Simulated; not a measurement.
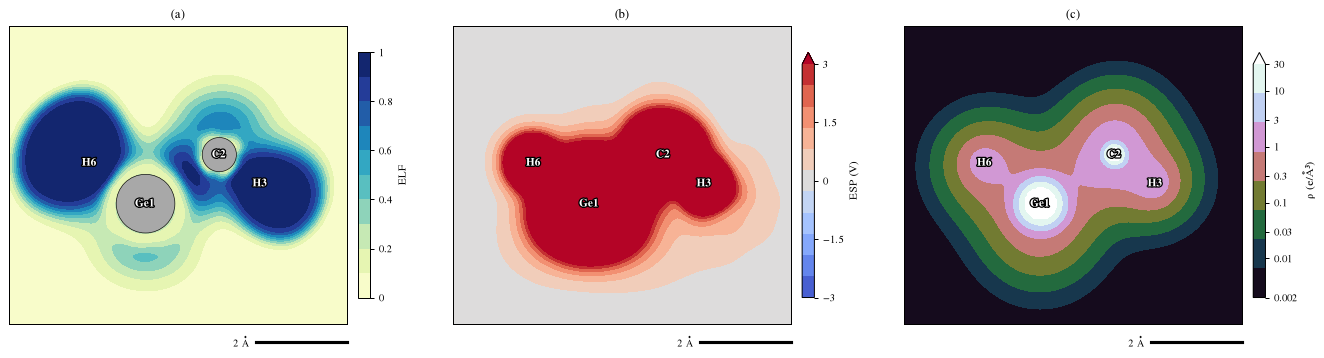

Figure. CH6Ge···H2. (a) ELF; (b) electrostatic potential; (c) total electron density on the plane of atoms C2, Ge1 and H6. Grey discs cover the atomic cores in the ELF map.

Theory: RKS PBE0-D4/def2-mTZVP.

```xyz
10

Ge   -0.1260    0.4026    0.1449
C    -0.1328    0.3777    2.0992
H    -1.1462    0.2405    2.4789
H     0.4864   -0.4377    2.4748
H     0.2574    1.3156    2.4971
H     1.3076    0.5840   -0.3897
H    -0.9933    1.5609   -0.3848
H    -0.6879   -0.9183   -0.4161
H     0.9656   -2.8932    0.9147
H     1.3086   -3.1364    1.5293
```

What does the map show?

The section cuts through Ge, C and H sites.
C–Ge (1.95 Å): the density is about 0.86 e/Å³ at the midpoint; the ELF peaks at about 0.90 in the valence shell of C, 0.6 Å from its nucleus, and is about 0.65 at the midpoint.
C–H (1.09 Å): the density is about 1.9 e/Å³ at the midpoint; the ELF climbs to about 1 towards the hydrogen, as it does in any bond to H (an ordinary covalent bond to hydrogen).
Ge–H (1.54 Å): ρ at the midpoint is about 1 e/Å³; the ELF climbs to about 1 towards the hydrogen.
The potential has no marked negative region in this plane.

Cost: the PBE0-D4/def2-mTZVP relaxation behind this (10 atoms in its input) took 63 s (wall time) on one thread of Arm Neoverse V1, with a peak memory of 0.15 GiB. Launch command: `dft run input.yaml --threads 1 --pin off --max-ram 2048MiB --backend cpu --events-out ev --progress --plain --runs-dir out`. The host was shared with other jobs. The program was a development build.
